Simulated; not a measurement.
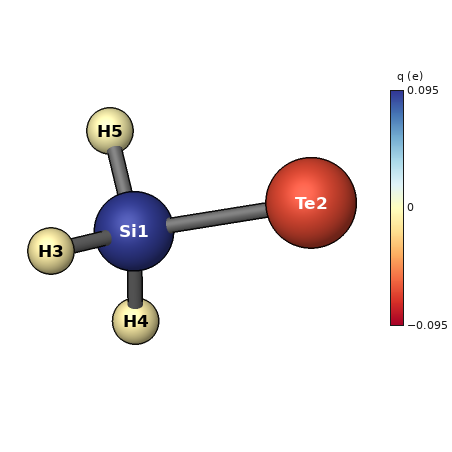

Atoms are coloured by their Mulliken charges. State: neutral, doublet. Computed geometry: PBE0-D4/def2-TZVP optimisation. Method: UKS ωB97M-V/def2-TZVPP, core potentials on Te.

Give the Mulliken charges atom by atom.

```tsv
atom	value (e)
Si1	0.09
Te2	−0.07
H3	−0.01
H4	−0.01
H5	−0.01
```

Mulliken values depend strongly on the basis set and can even reverse the polarity of a bond.

Cost: the wB97M-V/def2-TZVPP single point behind this (5 atoms in its input) took 32 s of wall time on 2 threads of AMD EPYC 7R13. The host was shared with other jobs. The program was a development build.
